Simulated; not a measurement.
## Single-point calculation of Li

The run: single-point calculation of Li (1 atom in the cell). Method and program: DFT, PBEsol, PAW with the program's default frozen-core files, scalar-relativistic, no spin polarisation.

Its volume is 0.51 times that of the source entry. It belongs to a series of runs on one base structure; here: volume scaled by 0.513, to set the pressure. Figures and captions count atoms from 1; the log counts them from 0 in places.

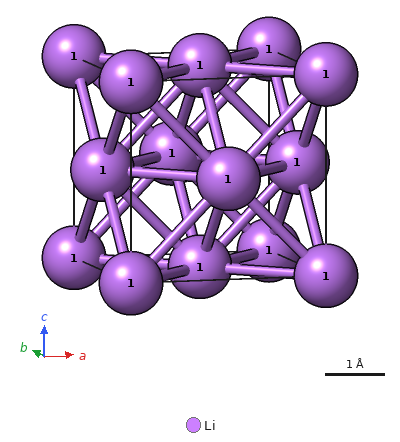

Fig. 1: The input geometry (ball-and-stick view of the cell 4 times as large as that of the calculation, set on its symmetry axes, seen slightly off an axis; atoms are numbered from 1 in the order of the input). An atom can appear more than once, as a periodic image. Near neighbours in the periodic cell (some may lie outside the picture): Li has 12 Li at 2.45 Å.

### Summary

- outcome: converged
- space group (tolerance 0.01 Å): Fm-3m (225)
- electrons treated: 3
- free energy: −202.4843 eV
- Fermi energy: 3.893 eV
- pressure: 27.80 GPa
- largest force (length of the vector): under 0.001 eV/Å
- hardware: 1 thread of Arm Neoverse V2, 112 GiB of memory available, shared host
- wall time: 1.2 s
- peak memory: 0.25 GiB

### Notes

The cell is under a pressure of 28 GPa at this level, so it is not at its equilibrium volume.

### Input
```yaml
crystal:
  lattice:
    - [0.0, 1.7295990696, 1.7295990696]
    - [1.7295990696, 0.0, 1.7295990696]
    - [1.7295990696, 1.7295990696, 0.0]
  atoms:
    - { symbol: Li, position: [0.0, 0.0, 0.0] }
kpoints:
  mp_grid: { grid: [19, 19, 19] }
scf:
  occupations: { method: fermi_dirac, width: 0.08 }
hamiltonian:
  xc: pbesol
  pseudopotentials: { kind: paw }
output:
  forces: true
  stress: true
  eigenvalues: true
  write_density: true
  write_potential: true
  elf: true
  volumetric_format: npy
```

Run as:
```bash
dft run input.yaml --threads 1 --pin off --max-ram 3584MiB --backend cpu --events-out ev --progress --plain --runs-dir out
```

### Log
```
Engine: dft, aarch64-unknown-linux-gnu
Pseudopotentials: kind: paw
Pseudopotential: Li, paw, valence charge 3, recommended cutoff 420 eV (normal), Li.paw
Functional definition: PBEsol
  exchange = pbesol_x
  correlation = pbesol_c
Crystal: 1 atoms, lattice volume = 10.348 Å³
Basis set: ecut = 420 eV, 181 PW (Γ), exchange–correlation on 36×36×36 points (8 copies of the dense FFT grid, shifted against one another)
Bands: 6, of which v1, the nominal top of the filled ones, is band 2 counted from 1 (1 counted from 0)
Symmetry: 48 space group operations
Space group: Fm-3m (ITA 225), of the structure as read, at distance tolerance 2.2e-5 Å
k-points: 220 of 6859
Non-local potential: Li, projectors of the file, l = 0: 3, l = 1: 2, l = 2: 1
PAW form: soft (Blöchl's): semilocal exchange-correlation on the pseudo side does not see the compensation charge
PAW one-centre angular grid: Li, 110 points (default); XC on 64 Gauss nodes
Initial density: superposition of atomic densities (neutral atoms: chi_scale 0, normalization atom), corrected by the library's trained network
Initial wavefunctions: pseudopotential atomic-orbital guess
Functional: x = pbesol(κ = 0.804, μ = 0.12345679012345678), c = pbesol(β = 0.046)
SCF iter   1: F=—  HF=-202.484847 eV  |F-HF|=—  |Δ(HF+E_count)|=         —  Δρ=2.59e-3  dr2=2.74e-4  ethr=1.77e-3  ⟨swp⟩=4.4  Hψ=10027  notcnv=0
preconditioner: auto → none  [metal: Δε(μ)=0.081 eV  Ē_g=16.129 eV  σ=0.080 eV  W_gap=0.25  n_scr=0 (ndim 8)  ℏωp=11.5 eV  f_vac=0.000  D(μ)=0.44/eV (n_scr^D=0)]
SCF iter   2: F=—  HF=-202.484392 eV  |F-HF|=—  |Δ(HF+E_count)|=   4.55e-4  Δρ=1.13e-3  dr2=5.82e-5  ethr=9.14e-6  ⟨swp⟩=2.1  Hψ=3321  notcnv=0
SCF iter   3: F=—  HF=-202.484324 eV  |F-HF|=—  |Δ(HF+E_count)|=   6.82e-5  Δρ=9.67e-5  dr2=7.35e-7  ethr=1.94e-6  ⟨swp⟩=2.2  Hψ=1634  notcnv=0
iter 4 did not close the SCF: its close was put off for the readings that it lacked (scf_convergence_deferred on its scf_iter line)
SCF iter   4: F=-202.484324 eV  HF=-202.484324 eV  |F-HF|=1.45e-9  |Δ(HF+E_count)|=   2.67e-7  Δρ=4.78e-6  dr2=6.15e-10  ethr=2.45e-8  ⟨swp⟩=1.0  Hψ=1290  notcnv=0
iter 5 did not close the SCF: its close was put off for the readings that it lacked (scf_convergence_deferred on its scf_iter line)
SCF iter   5: F=-202.484324 eV  HF=-202.484324 eV  |F-HF|=2.81e-12  |Δ(HF+E_count)|=  9.94e-10  Δρ=4.66e-7  dr2=5.45e-12  ethr=2.05e-11  ⟨swp⟩=2.0  Hψ=1638  notcnv=0
SCF iter   6: F=-202.484324 eV  HF=-202.484324 eV  |F-HF|=5.68e-14  |Δ(HF+E_count)|=  2.87e-12  Δρ=7.47e-9  dr2=3.32e-15  ethr=1.00e-12  ⟨swp⟩=2.8  Hψ=4061  notcnv=0
SCF 1 converged in 6 iterations: F = -202.484324 eV  dr2 = 3.32e-15
  greatest PAW one-centre occupation: 1.000 electrons in one spin orbital (limit 2), on the Li atom at site 0 (counted from 0), in its partial waves of l = 0
SCF converged after 6 iterations
Free energy (F): -202.484324 eV
Harris-Foulkes:  -202.484324 eV  (|F-HF|=5.68e-14)
Internal energy: -202.475219 eV  (E = F + TS)
E sigma→0 (E₀):  -202.479771 eV
Entropy (-TS):   -0.009104 eV (-9.104 meV/atom)
Fermi energy:    3.892696 eV
--- Per-component energies (eV) ---
  E_band       = -79.728801
  E_kinetic    = 24.347558
  E_local      = -109.471368  (includes V_loc(G=0)·N_el)
  E_nonlocal   = -32.739697
  E_hartree    = 32.090977
  E_xc         = -11.146353
  E_vxc        = -14.484037  (∫ρ·V_xc dr)
  E_paw        = -19.671771  (= ΣΔE_a)
  E_vpaw       = -11.563216  (= ΣTr[D̂ρ^β])
  E_aug_tail   = 0.000005  (compensation charges beyond the density's cutoff)
  E_ewald      = -85.884571
  E_smearing   = -0.009104  (= −TS)
  E_closure    = -0.000000  (closes the sum)
  Σ components = -202.484324   (vs F -202.484324, Δ=0.00e0)
--- Forces (eV/Å), atoms counted from 1 ---
  atom   1  Li     0.00000000     0.00000000    -0.00000000
  max |Σ_I F_I| component: 1.54e-32 eV/Å
--- Stress (GPa, compression-positive) ---
       27.798572       0.000000       0.000000
        0.000000      27.798572       0.000000
       -0.000000       0.000000      27.798572
  P = ⅓ Tr σ = 27.7986 GPa (277.986 kbar)
--- Band table (eV; the first three rows and the last of 220) ---
  k-point 0: bands = ["-41.2293", "-0.1534", "26.9126", "26.9126", "26.9126", "31.8627"]
  k-point 1: bands = ["-41.2236", "-0.1008", "25.8695", "26.6805", "26.6805", "31.0626"]
  k-point 2: bands = ["-41.2073", "0.0579", "23.5591", "26.1530", "26.1530", "30.9843"]
  k-point 219: bands = ["-40.9545", "8.8177", "8.8787", "10.9128", "20.1853", "30.5496"]
```

### File rho_z.tsv
```
# z_ang	rho[e/angstrom^3]
# format = dft-planar-average/11
# lattice	0.000000000	1.729599070	1.729599070
# lattice	1.729599070	0.000000000	1.729599070
# lattice	1.729599070	1.729599070	0.000000000
# sites	1
# site	3	0.000000000	0.000000000	0.000000000
0.000000	7.437139e-1
0.135890	6.769308e-1
0.271780	5.120476e-1
0.407670	3.287102e-1
0.543561	1.955556e-1
0.679451	1.320724e-1
0.815341	1.141522e-1
0.951231	1.113567e-1
1.087121	1.109578e-1
1.223011	1.110000e-1
1.358901	1.109578e-1
1.494792	1.113567e-1
1.630682	1.141522e-1
1.766572	1.320724e-1
1.902462	1.955556e-1
2.038352	3.287102e-1
2.174242	5.120476e-1
2.310132	6.769308e-1
```

### File v_z.tsv
```
# z_ang	v_es[eV]	v_tot[eV]
# format = dft-planar-average/11
# xc	pbesol
# density_cutoff_ev	1680
# datasets	Li=:simpson_from_first_knot:soft
# lattice	0.000000000	1.729599070	1.729599070
# lattice	1.729599070	0.000000000	1.729599070
# lattice	1.729599070	1.729599070	0.000000000
# sites	1
# site	3	0.000000000	0.000000000	0.000000000
0.000000	-3.862438e0	-1.303208e1
0.135890	-3.539540e0	-1.264825e1
0.271780	-2.642972e0	-1.156508e1
0.407670	-1.355404e0	-1.000070e1
0.543561	1.262726e-1	-8.223442e0
0.679451	1.618675e0	-6.498394e0
0.815341	2.887377e0	-5.157134e0
0.951231	3.672322e0	-4.422923e0
1.087121	3.999230e0	-4.112047e0
1.223011	4.095814e0	-3.996397e0
1.358901	3.999230e0	-4.112047e0
1.494792	3.672322e0	-4.422923e0
1.630682	2.887377e0	-5.157134e0
1.766572	1.618675e0	-6.498394e0
1.902462	1.262726e-1	-8.223442e0
2.038352	-1.355404e0	-1.000070e1
2.174242	-2.642972e0	-1.156508e1
2.310132	-3.539540e0	-1.264825e1
```

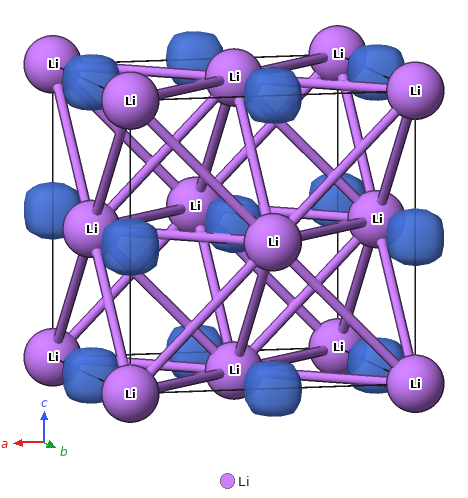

Fig. 2: Isosurface of the ELF at 0.8 (blue), seen at an oblique angle. Only the valence region is drawn (cores and ρ < 0.01 e/Å³ removed). Sticks mark near contacts. The outline is the cell set on symmetry axes. Values along the shortest contacts: Li–Li (2.45 Å): the ELF is about 0.40 at the midpoint (nearly free electrons, as in a simple metal). Core electrons are frozen (PAW), so the fields are smoothed inside the atomic spheres.

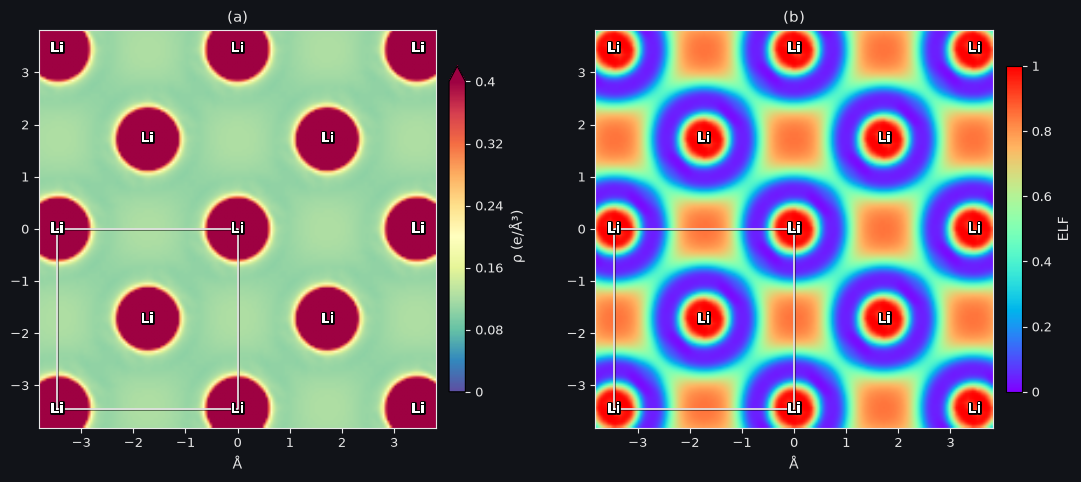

Fig. 3: (a) valence charge density (pseudo); (b) ELF on the (010) plane of the conventional cell. Atoms in the plane: Li. Li–Li (2.45 Å): ρ at the midpoint is about 0.11 e/Å³; the ELF is about 0.45 at the midpoint, which marks nearly free electrons, as in a simple metal. Away from the nuclei the density in this plane falls to 0.1 e/Å³ at its lowest.  The strong features right at Li lie inside the PAW spheres (semicore, d or f shells) and say nothing about bonding.
